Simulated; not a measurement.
**Run report: AlGeH$_{5}$ClOF, geometry relaxation (part 1 of 2)**

- system: AlGeH$_{5}$ClOF
- method: RKS B3LYP/def2-SVP

The input holds or restrains some coordinates. It belongs to a series of runs on one base structure; here: pulled along the bonds that form and break, towards end B. Figures and captions count atoms from 1; the log counts them from 0 in places.

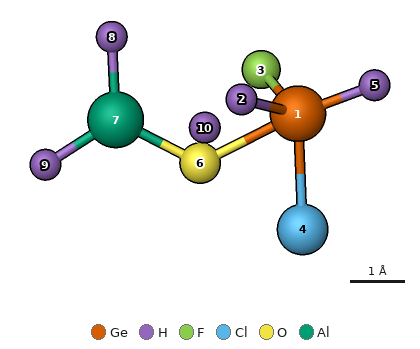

Fig. 1: The starting structure (ball-and-stick view, seen at a tilt; atoms are numbered from 1 in the order of the input). Sticks mark near contacts. Bond lengths as drawn: Al–H 1.56 Å, Al–O 1.78 Å, Cl–Ge 2.22 Å, F–Ge 1.68 Å, Ge–H 1.55 to 1.90 Å and Ge–O 2.07 Å.

Input:
```yaml
crystal:
  periodic: [false, false, false]
  atoms:
    - { symbol: Ge, position_ang: [0.0, 0.0, 0.0] }
    - { symbol: H, position_ang: [0.0, 0.0, 1.9] }
    - { symbol: F, position_ang: [1.5842, 0.0, -0.5594] }
    - { symbol: Cl, position_ang: [-1.0456, 1.8115, -0.7393] }
    - { symbol: H, position_ang: [-0.73, -1.2648, -0.5162] }
    - { symbol: O, position_ang: [0.776, 1.8046, 0.6527] }
    - { symbol: Al, position_ang: [2.1766, 1.9813, 1.7369] }
    - { symbol: H, position_ang: [3.0328, 0.7332, 2.1149] }
    - { symbol: H, position_ang: [2.548, 3.3843, 2.3091] }
    - { symbol: H, position_ang: [0.3926, 0.9129, 1.8011] }
basis:
  gaussian: { orbitals: def2-SVP }
hamiltonian:
  xc: b3lyp
relax:
  f_tol: 0.15
  max_steps: 25
  restrain:
    - { distance: [0, 5], at: 1.77, k: 30.0 }
    - { distance: [9, 1], at: 0.66, k: 30.0 }
    - { distance: [0, 1], at: 2.75, k: 30.0 }
    - { distance: [9, 5], at: 2.21, k: 30.0 }
```

Launch command:
```bash
dft run input.yaml --threads 4 --pin off --max-ram 5120MiB --backend cpu --events-out ev --progress --plain --runs-dir out
```

The program's output:
```
The last accepted step is kept in [file] (removed where the run ends without a failure and the disk answers)
Engine: dft, x86_64-unknown-linux-gnu
Functional definition: B3LYP
  parameter a0 = 0.2
  parameter ax = 0.72
  parameter ac = 0.81
  exchange = (1 - a0 - ax)*slater_x + ax*b88_x + a0*exact_x
  correlation = (1 - ac)*vwn_rpa_c + ac*lyp_c
1231 factors; integrals over basis functions are off by at most 5.2e-4 eV
mean field evaluation 1: about -80456.7424 eV, gradient 7.2e1 eV
mean field evaluation 2: about -80335.4419 eV, gradient 2.1e2 eV
mean field evaluation 4: about -80465.6444 eV, gradient 2.6e1 eV
mean field evaluation 8: about -80466.7321 eV, gradient 4.7e-1 eV
mean field evaluation 16: about -80466.7325 eV, gradient 3.1e-5 eV
mean field -80466.73249589 eV, -2957.0978769138 hartree, gradient 3.1e-5 eV, S^2 0.000000; 0 other end points of the search recorded, 0 dependent functions left out
the calculation of the forces begins
reference -80466.73278508 eV, -2957.0978875412 hartree; 42, 42 occupied and 79, 79 virtual orbitals, 1231 factors
relax step   1: F+E_penalty+E_count = -80466.73249589 eV  Δ(F+E_penalty+E_count) = +0.000e0 eV  max|allowed force component| = 5.326e0 eV/Å  E_restraint = 21.39155703 eV  max|allowed force component, restraints' pulls added| = 2.399e1 eV/Å  Δτ_max = 0.0000 Å  (29 SCF iters, accepted)
  distance Ge 0 - O 5 = 2.0700 Å
  distance H 9 - H 1 = 0.9987 Å
  distance Ge 0 - H 1 = 1.9000 Å
  distance H 9 - O 5 = 1.5036 Å
these checks for a lower state are left out or cut short: starts, cluster_reference, orbital_swaps, neighbouring_geometries, increment
1231 factors; integrals over basis functions are off by at most 3.5e-4 eV
mean field -80467.22722584 eV, -2957.1160579039 hartree, gradient 1.3e-5 eV, S^2 0.000000; 0 other end points of the search recorded, 0 dependent functions left out
[... from here on the field's lines of each further geometry are left out, up to the last ...]
relax step   2: F+E_penalty+E_count = -80467.22722584 eV  Δ(F+E_penalty+E_count) = -4.947e-1 eV  max|allowed force component| = 3.543e0 eV/Å  E_restraint = 8.43861427 eV  max|allowed force component, restraints' pulls added| = 1.461e1 eV/Å  Δτ_max = 0.1949 Å  (39 SCF iters, accepted)
relax step   3: F+E_penalty+E_count = -80468.03868715 eV  Δ(F+E_penalty+E_count) = -8.115e-1 eV  max|allowed force component| = 3.347e0 eV/Å  E_restraint = 1.68661219 eV  max|allowed force component, restraints' pulls added| = 7.903e0 eV/Å  Δτ_max = 0.1947 Å  (37 SCF iters, accepted)
relax step   4: F+E_penalty+E_count = -80469.55260796 eV  Δ(F+E_penalty+E_count) = -1.514e0 eV  max|allowed force component| = 2.337e0 eV/Å  E_restraint = 0.07629521 eV  max|allowed force component, restraints' pulls added| = 1.721e0 eV/Å  Δτ_max = 0.1948 Å  (36 SCF iters, accepted)
relax step   5: F+E_penalty+E_count = -80470.38517654 eV  Δ(F+E_penalty+E_count) = -8.326e-1 eV  max|allowed force component| = 1.847e0 eV/Å  E_restraint = 0.05244961 eV  max|allowed force component, restraints' pulls added| = 7.160e-1 eV/Å  Δτ_max = 0.1947 Å  (30 SCF iters, accepted)
relax step   6: F+E_penalty+E_count = -80470.86430975 eV  Δ(F+E_penalty+E_count) = -4.791e-1 eV  max|allowed force component| = 1.362e0 eV/Å  E_restraint = 0.07264881 eV  max|allowed force component, restraints' pulls added| = 8.538e-1 eV/Å  Δτ_max = 0.1949 Å  (30 SCF iters, accepted)
relax step   7: F+E_penalty+E_count = -80471.24923916 eV  Δ(F+E_penalty+E_count) = -3.849e-1 eV  max|allowed force component| = 1.582e0 eV/Å  E_restraint = 0.06518142 eV  max|allowed force component, restraints' pulls added| = 4.189e-1 eV/Å  Δτ_max = 0.1994 Å  (30 SCF iters, accepted)
relax step   8: F+E_penalty+E_count = -80471.40902171 eV  Δ(F+E_penalty+E_count) = -1.598e-1 eV  max|allowed force component| = 1.633e0 eV/Å  E_restraint = 0.05898017 eV  max|allowed force component, restraints' pulls added| = 2.485e-1 eV/Å  Δτ_max = 0.1995 Å  (30 SCF iters, accepted)
relax step   9: F+E_penalty+E_count = -80471.43376686 eV  Δ(F+E_penalty+E_count) = -2.475e-2 eV  max|allowed force component| = 1.580e0 eV/Å  E_restraint = 0.05767679 eV  max|allowed force component, restraints' pulls added| = 1.915e-1 eV/Å  Δτ_max = 0.2000 Å  (30 SCF iters, accepted)
relax step  10: F+E_penalty+E_count = -80471.46534574 eV  Δ(F+E_penalty+E_count) = -3.158e-2 eV  max|allowed force component| = 1.467e0 eV/Å  E_restraint = 0.05903017 eV  max|allowed force component, restraints' pulls added| = 1.664e-1 eV/Å  Δτ_max = 0.2000 Å  (30 SCF iters, accepted)
relax step  11: F+E_penalty+E_count = -80471.50166810 eV  Δ(F+E_penalty+E_count) = -3.632e-2 eV  max|allowed force component| = 1.092e0 eV/Å  E_restraint = 0.08452732 eV  max|allowed force component, restraints' pulls added| = 6.055e-1 eV/Å  Δτ_max = 0.1962 Å  (29 SCF iters, accepted)
relax step  12: F+E_penalty+E_count = -80471.51517508 eV  Δ(F+E_penalty+E_count) = -1.351e-2 eV  max|allowed force component| = 1.089e0 eV/Å  E_restraint = 0.07869682 eV  max|allowed force component, restraints' pulls added| = 4.926e-1 eV/Å  Δτ_max = 0.1695 Å  (29 SCF iters, accepted)
relax step  13: F+E_penalty+E_count = -80471.47439460 eV  Δ(F+E_penalty+E_count) = +4.078e-2 eV  max|allowed force component| = 1.395e0 eV/Å  E_restraint = 0.05585959 eV  max|allowed force component, restraints' pulls added| = 6.007e-1 eV/Å  Δτ_max = 0.1950 Å  (30 SCF iters, rejected (line search))
relax step  14: F+E_penalty+E_count = -80471.52349023 eV  Δ(F+E_penalty+E_count) = -8.315e-3 eV  max|allowed force component| = 1.242e0 eV/Å  E_restraint = 0.06390373 eV  max|allowed force component, restraints' pulls added| = 2.288e-1 eV/Å  Δτ_max = 0.0975 Å  (29 SCF iters, accepted)
relax step  15: F+E_penalty+E_count = -80471.53335987 eV  Δ(F+E_penalty+E_count) = -9.870e-3 eV  max|allowed force component| = 1.372e0 eV/Å  E_restraint = 0.05878353 eV  max|allowed force component, restraints' pulls added| = 1.323e-1 eV/Å  Δτ_max = 0.0998 Å  (29 SCF iters, accepted)
relax step  16: F+E_penalty+E_count = -80471.54744700 eV  Δ(F+E_penalty+E_count) = -1.409e-2 eV  max|allowed force component| = 1.407e0 eV/Å  E_restraint = 0.05918831 eV  max|allowed force component, restraints' pulls added| = 1.847e-1 eV/Å  Δτ_max = 0.1434 Å  (29 SCF iters, accepted)
the calculation of the forces begins
reference -80471.54953069 eV, -2957.2748996774 hartree; 42, 42 occupied and 79, 79 virtual orbitals, 1231 factors
relax step  17: F+E_penalty+E_count = -80471.54923790 eV  Δ(F+E_penalty+E_count) = -1.791e-3 eV  max|allowed force component| = 1.577e0 eV/Å  E_restraint = 0.05397352 eV  max|allowed force component, restraints' pulls added| = 9.669e-2 eV/Å  Δτ_max = 0.1018 Å  (30 SCF iters, accepted)
```

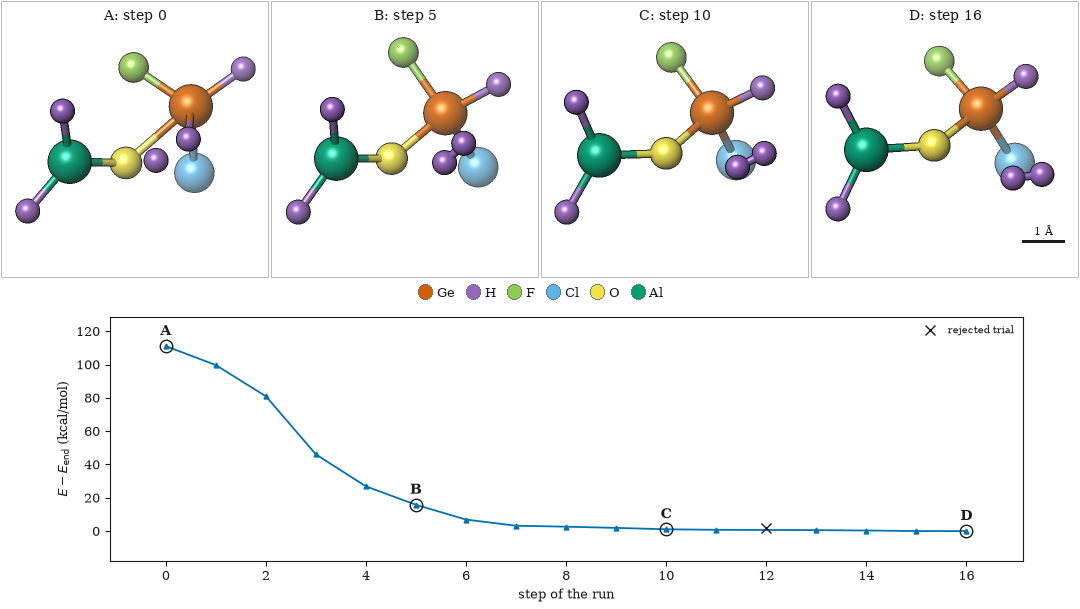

Fig. 2: Frames of the restrained relaxation (ball-and-stick view, seen at a tilt) above the curves, on which the letters mark them (the first geometry is step 0 here and step 1 in the log).

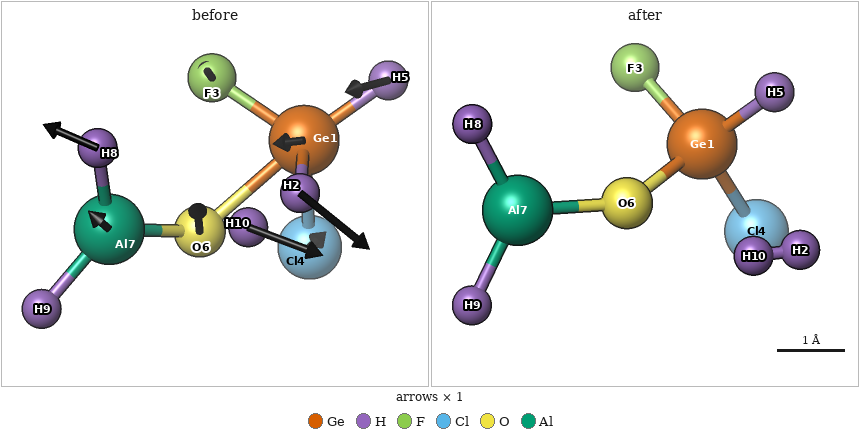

Fig. 3: Before (left) and after (right) the restrained relaxation, at one scale (ball-and-stick view, seen at a tilt). The black arrows give the displacements, at true length. The largest move after the best rigid fit is that of H2, 1.37 Å. Largest moves by element: H 1.37 Å, F 0.87 Å, O 0.86 Å, Ge 0.54 Å, Al 0.45 Å, Cl 0.40 Å. Distances before and after: Ge1–H2 1.900 → 2.759 Å, Ge1–O6 2.070 → 1.757 Å, H2–H10 0.999 → 0.717 Å, Ge1–Cl4 2.218 → 2.153 Å. New bonds form: H2–H10 (1.00 → 0.72 Å). Among the angles that change: H5–Ge1–O6 173.5° → 115.5°, Cl4–Ge1–O6 64.5° → 110.2°, F3–Ge1–O6 75.6° → 104.2°. After 16 geometry steps the energy has fallen by 111.1 kcal/mol. The largest force component goes from 5.3 to 1.6 eV/Å. The line search rejected the trial step at point 12 (counted from 0) and went back. (Atoms are counted from 1 in the order of the input.)

```
  distance Ge 0 - O 5 = 1.7567 Å
  distance H 9 - H 1 = 0.7174 Å
  distance Ge 0 - H 1 = 2.7585 Å
  distance H 9 - O 5 = 2.2176 Å
1231 factors; integrals over basis functions are off by at most 4.5e-4 eV
mean field -80471.54923790 eV, -2957.2748889178 hartree, gradient 1.2e-5 eV, S^2 0.000000; 1 other end points of the search recorded, 0 dependent functions left out
the calculation of the forces begins
reference -80471.54953069 eV, -2957.2748996774 hartree; 42, 42 occupied and 79, 79 virtual orbitals, 1231 factors
Total energy: -80471.54953069 eV, -2957.2748996774 hartree
Atom 0 at     0.343558     0.334653    -0.155713 Å, force     0.291861     0.313314     0.076585 eV/Å
Atom 1 at    -1.257101     0.162413     2.084278 Å, force    -1.577062    -0.906168    -0.223277 eV/Å
Atom 2 at     1.543070     0.281468    -1.416436 Å, force     0.034549    -0.011356    -0.054898 eV/Å
Atom 3 at    -1.297913     1.477889    -0.953296 Å, force     0.016747    -0.012142     0.020587 eV/Å
Atom 4 at    -0.057336    -1.093327     0.172808 Å, force    -0.014595    -0.085182     0.034385 eV/Å
Atom 5 at     1.124252     1.219263     1.145835 Å, force     0.030298    -0.130272    -0.374117 eV/Å
Atom 6 at     2.594200     1.945378     1.678385 Å, force    -0.027871     0.017502    -0.003716 eV/Å
Atom 7 at     3.910323     1.075274     1.670460 Å, force     0.005759    -0.004084    -0.007306 eV/Å
Atom 8 at     2.500435     3.424943     2.216656 Å, force     0.000917    -0.012089     0.005586 eV/Å
Atom 9 at    -0.668889     0.535046     2.256823 Å, force     1.239397     0.830478     0.526173 eV/Å
Dipole moment:     0.026250    -0.180712     0.349373 e Å
```

Trajectory as extended XYZ (Å, eV, eV/Å), 17 frames, from step=1 to step=17:
```
10
Properties=species:S:1:pos:R:3:forces:R:3 step=1 energy=-80466.73250
Ge    0.0000    0.0000    0.0000   -1.6223   3.2139   0.3615
H     0.0000    0.0000    1.9000   -0.1217  -0.2676  -0.4990
F     1.5842    0.0000   -0.5594    2.1802  -1.7752  -1.3475
Cl   -1.0456    1.8115   -0.7393   -2.7403  -1.2399  -1.9242
H    -0.7300   -1.2648   -0.5162    0.1537  -0.0951   0.4233
O     0.7760    1.8046    0.6527    2.4678  -0.6434   5.3262
Al    2.1766    1.9813    1.7369    0.0655   0.5597  -1.0296
H     3.0328    0.7332    2.1149    0.0925  -0.3705   0.1772
H     2.5480    3.3843    2.3091   -0.0082   0.3001   0.0658
H     0.3926    0.9129    1.8011   -0.4672   0.3181  -1.5537
10
Properties=species:S:1:pos:R:3:forces:R:3 step=2 energy=-80467.22723
Ge    0.0090    0.1001   -0.1482   -0.3261   3.4391   0.4016
H     0.0169    0.0398    2.0901   -0.0489  -0.0105   0.3860
F     1.6251   -0.0235   -0.5835    2.1899  -2.0988  -1.6774
Cl   -1.0896    1.8129   -0.7748   -3.0433  -0.4223  -2.2012
H    -0.7247   -1.2586   -0.5112    0.3909   0.5393   0.7762
O     0.8144    1.8092    0.5752    2.1599  -0.7375   3.5431
Al    2.1748    1.9857    1.7213   -0.4415   0.1450  -1.3707
H     3.0328    0.7302    2.1162    0.0323  -0.2300   0.1742
H     2.5473    3.3876    2.3093   -0.0577   0.2684   0.0322
H     0.3286    0.7796    1.9054   -0.8556  -0.8927  -0.0639
```

The B3LYP/def2-SVP relaxation behind this (10 atoms in its input) needed 65 s of wall time on 4 threads of Intel Xeon Platinum 8259CL (Skylake/Cascade Lake), with a peak memory of 0.36 GiB. The host was shared with other jobs. The program was a development build.
